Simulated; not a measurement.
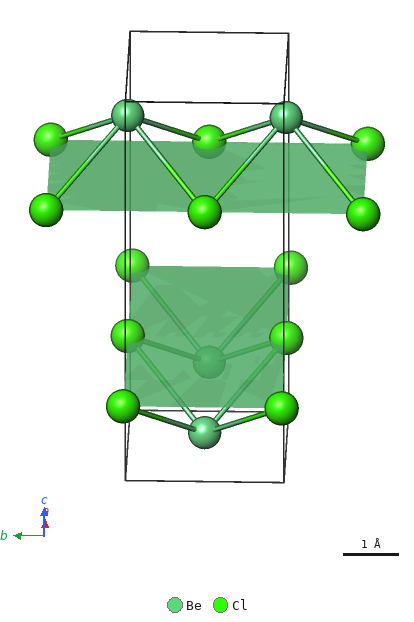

Figure 1. The input geometry (polyhedral view of the cell of the calculation, seen at an oblique angle; polyhedra are completed across the faces of the cell).

# Elastic-constant calculation, with input and output: BeCl (part 1 of 2)

BeCl (P4/nmm, 4 atoms in the cell), computed with DFT PBEsol, scalar-relativistic, plane waves, PAW, no spin polarisation.

It belongs to a series of runs on one base structure; here: elastic constants, atoms clamped.

**Output**
```
band count auto-derived: 14 (N_el = 18.0; filled up to band 9; 13 by the electrons, moments and atoms)
Engine: dft, aarch64-unknown-linux-gnu
Pseudopotentials: kind: paw
Pseudopotential: Be, paw, valence charge 2, recommended cutoff 420 eV (normal), Be.paw
Pseudopotential: Cl, paw, valence charge 7, recommended cutoff 420 eV (normal), Cl.paw
Functional definition: PBEsol
  exchange = pbesol_x
  correlation = pbesol_c
Crystal: 4 atoms, lattice volume = 64.629 Å³
Basis set: ecut = 420 eV, 1245 PW (Γ), exchange–correlation on 40×40×108 points (8 copies of the dense FFT grid, shifted against one another)
Bands: 14, of which v1, the nominal top of the filled ones, is band 9 counted from 1 (8 counted from 0)
Symmetry: 16 space group operations
Space group: P4/nmm (ITA 129), of the structure as read, at distance tolerance 4.0e-5 Å
k-points: 144 of 1176
Non-local potential: Be, projectors of the file, l = 0: 2, l = 1: 2, l = 2: 1
Non-local potential: Cl, projectors of the file, l = 0: 2, l = 1: 2, l = 2: 2
PAW form: soft (Blöchl's): semilocal exchange-correlation on the pseudo side does not see the compensation charge
PAW frozen core: Be, regenerated for the run's functional, and the local potential with it (the file was generated under x = pbe(κ = 0.804, μ = 0.2195149727645171), c = pbe(β = 0.06672455060314922))
PAW frozen core: Cl, regenerated for the run's functional, and the local potential with it (the file was generated under x = pbe(κ = 0.804, μ = 0.2195149727645171), c = pbe(β = 0.06672455060314922))
PAW one-centre angular grid: Be, 110 points (default); XC on 64 Gauss nodes
PAW one-centre angular grid: Cl, 110 points (default); XC on 64 Gauss nodes
Initial density: superposition of atomic densities (neutral atoms: chi_scale 0, normalization atom), corrected by the library's trained network
Initial wavefunctions: pseudopotential atomic-orbital guess
Functional: x = pbesol(κ = 0.804, μ = 0.12345679012345678), c = pbesol(β = 0.046)
SCF iter   1: F=—  HF=-2302.246688 eV  |F-HF|=—  |Δ(HF+E_count)|=         —  Δρ=7.20e-3  dr2=1.11e-1  ethr=1.77e-3  ⟨swp⟩=7.2  Hψ=12585  notcnv=0
preconditioner: auto → none  [metal: Δε(μ)=0.030 eV  Ē_g=11.210 eV  σ=0.150 eV  W_gap=0.05  n_scr=8 (ndim 8)  ℏωp=19.6 eV  f_vac=0.000  D(μ)=0.92/eV (n_scr^D=2)  sad-step TF]
SCF iter   2: F=—  HF=-2302.235272 eV  |F-HF|=—  |Δ(HF+E_count)|=   1.14e-2  Δρ=5.03e-3  dr2=6.93e-2  ethr=6.14e-4  ⟨swp⟩=1.0  Hψ=3168  notcnv=0
SCF iter   3: F=—  HF=-2302.216852 eV  |F-HF|=—  |Δ(HF+E_count)|=   1.84e-2  Δρ=1.12e-3  dr2=2.19e-3  ethr=3.85e-4  ⟨swp⟩=2.1  Hψ=2342  notcnv=0
SCF iter   4: F=—  HF=-2302.216431 eV  |F-HF|=—  |Δ(HF+E_count)|=   4.21e-4  Δρ=5.24e-4  dr2=6.06e-4  ethr=1.22e-5  ⟨swp⟩=2.4  Hψ=3983  notcnv=0
SCF iter   5: F=—  HF=-2302.216304 eV  |F-HF|=—  |Δ(HF+E_count)|=   1.26e-4  Δρ=1.34e-4  dr2=1.48e-5  ethr=3.37e-6  ⟨swp⟩=2.1  Hψ=2866  notcnv=0
SCF iter   6: F=—  HF=-2302.216260 eV  |F-HF|=—  |Δ(HF+E_count)|=   4.48e-5  Δρ=2.65e-5  dr2=7.29e-7  ethr=8.24e-8  ⟨swp⟩=2.3  Hψ=3196  notcnv=0
SCF iter   7: F=—  HF=-2302.216259 eV  |F-HF|=—  |Δ(HF+E_count)|=   8.80e-7  Δρ=7.96e-6  dr2=4.25e-8  ethr=4.05e-9  ⟨swp⟩=2.6  Hψ=3249  notcnv=0
SCF iter   8: F=—  HF=-2302.216259 eV  |F-HF|=—  |Δ(HF+E_count)|=   2.08e-9  Δρ=1.29e-6  dr2=1.08e-9  ethr=2.36e-10  ⟨swp⟩=2.3  Hψ=3302  notcnv=0
SCF iter   9: F=—  HF=-2302.216259 eV  |F-HF|=—  |Δ(HF+E_count)|=  5.18e-11  Δρ=2.90e-7  dr2=5.99e-11  ethr=5.99e-12  ⟨swp⟩=2.5  Hψ=3453  notcnv=0
SCF iter  10: F=—  HF=-2302.216259 eV  |F-HF|=—  |Δ(HF+E_count)|=  4.09e-12  Δρ=3.62e-8  dr2=1.27e-12  ethr=3.33e-13 (applied; sched 1.00e-12)  ⟨swp⟩=2.9  Hψ=3523  notcnv=0
SCF iter  11: F=-2302.216259 eV  HF=-2302.216259 eV  |F-HF|=4.55e-13  |Δ(HF+E_count)|=  4.55e-13  Δρ=2.59e-9  dr2=2.53e-15  ethr=1.00e-12  ⟨swp⟩=5.0  Hψ=7227  notcnv=0
the search or the solves at the SCF's close seem to have found levels that the self-consistency loop had missed (the run counts 2). By its estimate they hold under 1e-12 electrons; where the run keeps them, the occupations were computed again with them
SCF 1 converged in 11 iterations: F = -2302.216259 eV  dr2 = 2.53e-15
  greatest PAW one-centre occupation: 0.913 electrons in one spin orbital (limit 2), on the Cl atom at site 3 (counted from 0), in its partial waves of l = 0
Crystal: 4 atoms, lattice volume = 63.983 Å³
Symmetry: 8 space group operations
k-points: 256 of 1176
Initial density: handed on by an earlier stage of this run
Initial wavefunctions: those handed on with the density
iter 1 solved again at ethr=1.50e-5 eV; its pass at ethr=3.10e-3 eV (dr2=2.69e-3 eV) is discarded
SCF iter   1: F=—  HF=-2302.212713 eV  |F-HF|=—  |Δ(HF+E_count)|=         —  Δρ=8.76e-4  dr2=2.61e-3  ethr=1.50e-5  ⟨swp⟩=2.1  Hψ=22674  notcnv=0
preconditioner: auto → none  [metal: Δε(μ)=0.006 eV  Ē_g=11.392 eV  σ=0.150 eV  W_gap=0.01  n_scr=8 (ndim 8)  ℏωp=19.7 eV  f_vac=0.000  D(μ)=0.96/eV (n_scr^D=4)]
SCF iter   2: F=—  HF=-2302.212288 eV  |F-HF|=—  |Δ(HF+E_count)|=   4.25e-4  Δρ=5.81e-4  dr2=6.67e-4  ethr=1.45e-5  ⟨swp⟩=2.0  Hψ=5176  notcnv=0
SCF iter   3: F=—  HF=-2302.212141 eV  |F-HF|=—  |Δ(HF+E_count)|=   1.47e-4  Δρ=2.12e-4  dr2=2.27e-5  ethr=3.71e-6  ⟨swp⟩=2.1  Hψ=4930  notcnv=0
SCF iter   4: F=—  HF=-2302.212077 eV  |F-HF|=—  |Δ(HF+E_count)|=   6.39e-5  Δρ=2.64e-5  dr2=2.73e-7  ethr=1.26e-7  ⟨swp⟩=2.3  Hψ=5780  notcnv=0
SCF iter   5: F=—  HF=-2302.212075 eV  |F-HF|=—  |Δ(HF+E_count)|=   1.55e-6  Δρ=3.54e-6  dr2=4.43e-9  ethr=1.52e-9  ⟨swp⟩=1.6  Hψ=4532  notcnv=0
SCF iter   6: F=—  HF=-2302.212075 eV  |F-HF|=—  |Δ(HF+E_count)|=   1.66e-9  Δρ=5.68e-7  dr2=1.05e-10  ethr=2.46e-11  ⟨swp⟩=2.3  Hψ=6050  notcnv=0
SCF iter   7: F=—  HF=-2302.212075 eV  |F-HF|=—  |Δ(HF+E_count)|=  4.96e-11  Δρ=7.52e-8  dr2=2.52e-12  ethr=5.83e-13 (applied; sched 1.00e-12)  ⟨swp⟩=2.4  Hψ=5900  notcnv=0
SCF iter   8: F=-2302.212075 eV  HF=-2302.212075 eV  |F-HF|=9.09e-13  |Δ(HF+E_count)|=  1.36e-12  Δρ=9.36e-9  dr2=4.16e-14  ethr=1.00e-12  ⟨swp⟩=4.8  Hψ=12848  notcnv=0
SCF 2 converged in 8 iterations: F = -2302.212075 eV  dr2 = 4.16e-14
[... from here on the iterations of each SCF are left out, up to the last one ...]
Crystal: 4 atoms, lattice volume = 65.275 Å³
Basis set: ecut = 420 eV, 1253 PW (Γ), exchange–correlation on 40×40×108 points (8 copies of the dense FFT grid, shifted against one another)
preconditioner: auto → none  [metal: Δε(μ)=0.034 eV  Ē_g=11.285 eV  σ=0.150 eV  W_gap=0.06  n_scr=8 (ndim 8)  ℏωp=19.5 eV  f_vac=0.000  D(μ)=0.98/eV (n_scr^D=4)]
SCF 3 converged in 7 iterations: F = -2302.212299 eV  dr2 = 6.07e-15
Crystal: 4 atoms, lattice volume = 64.952 Å³
preconditioner: auto → none  [metal: Δε(μ)=0.007 eV  Ē_g=11.316 eV  σ=0.150 eV  W_gap=0.01  n_scr=8 (ndim 8)  ℏωp=19.5 eV  f_vac=0.000  D(μ)=0.98/eV (n_scr^D=4)]
SCF 4 converged in 4 iterations: F = -2302.215253 eV  dr2 = 1.66e-14
Crystal: 4 atoms, lattice volume = 64.306 Å³
preconditioner: auto → none  [metal: Δε(μ)=0.004 eV  Ē_g=11.376 eV  σ=0.150 eV  W_gap=0.01  n_scr=8 (ndim 8)  ℏωp=19.6 eV  f_vac=0.000  D(μ)=0.97/eV (n_scr^D=4)]
SCF 5 converged in 4 iterations: F = -2302.215229 eV  dr2 = 1.13e-14
preconditioner: auto → none  [metal: Δε(μ)=0.072 eV  Ē_g=11.375 eV  σ=0.150 eV  W_gap=0.12  n_scr=8 (ndim 8)  ℏωp=19.7 eV  f_vac=0.000  D(μ)=1.00/eV (n_scr^D=4)]
SCF 6 converged in 9 iterations: F = -2302.214083 eV  dr2 = 1.84e-15
Basis set: ecut = 420 eV, 1247 PW (Γ), exchange–correlation on 40×40×108 points (8 copies of the dense FFT grid, shifted against one another)
preconditioner: auto → none  [metal: Δε(μ)=0.036 eV  Ē_g=11.300 eV  σ=0.150 eV  W_gap=0.06  n_scr=8 (ndim 8)  ℏωp=19.5 eV  f_vac=0.000  D(μ)=0.94/eV (n_scr^D=4)]
SCF 7 converged in 7 iterations: F = -2302.214128 eV  dr2 = 5.10e-15
preconditioner: auto → none  [metal: Δε(μ)=0.029 eV  Ē_g=11.323 eV  σ=0.150 eV  W_gap=0.05  n_scr=8 (ndim 8)  ℏωp=19.5 eV  f_vac=0.000  D(μ)=0.96/eV (n_scr^D=4)]
SCF 8 converged in 5 iterations: F = -2302.215725 eV  dr2 = 2.91e-14
preconditioner: auto → none  [metal: Δε(μ)=0.013 eV  Ē_g=11.368 eV  σ=0.150 eV  W_gap=0.02  n_scr=8 (ndim 8)  ℏωp=19.6 eV  f_vac=0.000  D(μ)=0.99/eV (n_scr^D=4)]
SCF 9 converged in 5 iterations: F = -2302.215716 eV  dr2 = 1.25e-14
Crystal: 4 atoms, lattice volume = 64.628 Å³
Basis set: ecut = 420 eV, 1249 PW (Γ), exchange–correlation on 40×40×108 points (8 copies of the dense FFT grid, shifted against one another)
Symmetry: 4 space group operations
k-points: 352 of 1176
preconditioner: auto → none  [metal: Δε(μ)=0.019 eV  Ē_g=11.346 eV  σ=0.150 eV  W_gap=0.03  n_scr=8 (ndim 8)  ℏωp=19.6 eV  f_vac=0.000  D(μ)=0.97/eV (n_scr^D=4)]
SCF 10 converged in 9 iterations: F = -2302.217620 eV  dr2 = 2.31e-14
SCF 11 converged in 7 iterations: F = -2302.217620 eV  dr2 = 9.53e-15
preconditioner: auto → none  [metal: Δε(μ)=0.021 eV  Ē_g=11.346 eV  σ=0.150 eV  W_gap=0.03  n_scr=8 (ndim 8)  ℏωp=19.6 eV  f_vac=0.000  D(μ)=0.97/eV (n_scr^D=4)]
SCF 12 converged in 5 iterations: F = -2302.216599 eV  dr2 = 7.22e-15
SCF 13 converged in 5 iterations: F = -2302.216599 eV  dr2 = 6.62e-15
k-points: 228 of 1176
preconditioner: auto → none  [metal: Δε(μ)=0.023 eV  Ē_g=11.346 eV  σ=0.150 eV  W_gap=0.04  n_scr=8 (ndim 8)  ℏωp=19.6 eV  f_vac=0.000  D(μ)=0.97/eV (n_scr^D=4)]
SCF 14 converged in 8 iterations: F = -2302.217270 eV  dr2 = 1.84e-15
SCF 15 converged in 7 iterations: F = -2302.217270 eV  dr2 = 1.99e-14
preconditioner: auto → none  [metal: Δε(μ)=0.020 eV  Ē_g=11.346 eV  σ=0.150 eV  W_gap=0.03  n_scr=8 (ndim 8)  ℏωp=19.6 eV  f_vac=0.000  D(μ)=0.97/eV (n_scr^D=4)]
SCF 16 converged in 4 iterations: F = -2302.216512 eV  dr2 = 4.61e-15
SCF iter   1: F=—  HF=-2302.216512 eV  |F-HF|=—  |Δ(HF+E_count)|=         —  Δρ=2.93e-6  dr2=1.16e-10  ethr=1.00e-12  ⟨swp⟩=8.8  Hψ=24691  notcnv=0
SCF iter   2: F=—  HF=-2302.216512 eV  |F-HF|=—  |Δ(HF+E_count)|=   2.43e-8  Δρ=1.47e-6  dr2=2.91e-11  ethr=6.47e-13 (applied; sched 1.00e-12)  ⟨swp⟩=1.0  Hψ=5021  notcnv=0
SCF iter   3: F=-2302.216512 eV  HF=-2302.216512 eV  |F-HF|=4.55e-13  |Δ(HF+E_count)|=   8.09e-9  Δρ=5.18e-9  dr2=6.86e-14  ethr=1.00e-12  ⟨swp⟩=3.2  Hψ=13162  notcnv=0
SCF 17 converged in 3 iterations: F = -2302.216512 eV  dr2 = 6.86e-14
SCF converged after 11 iterations
Free energy (F): -2302.216259 eV
Harris-Foulkes:  -2302.216259 eV  (|F-HF|=4.55e-13)
Internal energy: -2302.143897 eV  (E = F + TS)
E sigma→0 (E₀):  -2302.180078 eV
Entropy (-TS):   -0.072362 eV (-18.090 meV/atom)
Fermi energy:    6.078394 eV
--- Per-component energies (eV) ---
  E_band       = -25.481120
  E_kinetic    = 357.217197
  E_local      = -489.159976  (includes V_loc(G=0)·N_el)
  E_nonlocal   = 66.089452
  E_hartree    = 158.937791
  E_xc         = -248.615180
  E_vxc        = -281.243552  (∫ρ·V_xc dr)
  E_paw        = -1397.053771  (= ΣΔE_a)
  E_vpaw       = 3.739988  (= ΣTr[D̂ρ^β])
  E_aug_tail   = 0.000190  (compensation charges beyond the density's cutoff)
  E_ewald      = -749.735525
  E_core_change = 0.175927  (= ΣΔE_core)
  E_smearing   = -0.072362  (= −TS)
  E_closure    = 0.000000  (closes the sum)
  Σ components = -2302.216259   (vs F -2302.216259, Δ=0.00e0)
--- Forces (eV/Å), atoms counted from 1 ---
  atom   1  Be     0.00000000     0.00000000    -0.00002387
  atom   2  Be     0.00000000     0.00000000     0.00002387
  atom   3  Cl     0.00000000     0.00000000     0.00005169
  atom   4  Cl     0.00000000     0.00000000    -0.00005169
  max |Σ_I F_I| component: 0.00e0 eV/Å
--- Stress (GPa, compression-positive) ---
       -0.000808       0.000000       0.000000
        0.000000      -0.000808       0.000000
        0.000000       0.000000       0.001179
  P = ⅓ Tr σ = -0.0001 GPa (-0.001 kbar)
```

The PBEsol elastic-constant run behind this (4 atoms in its input) took 2.8 min (wall time) on one thread (processor not recorded). The program was a development build.
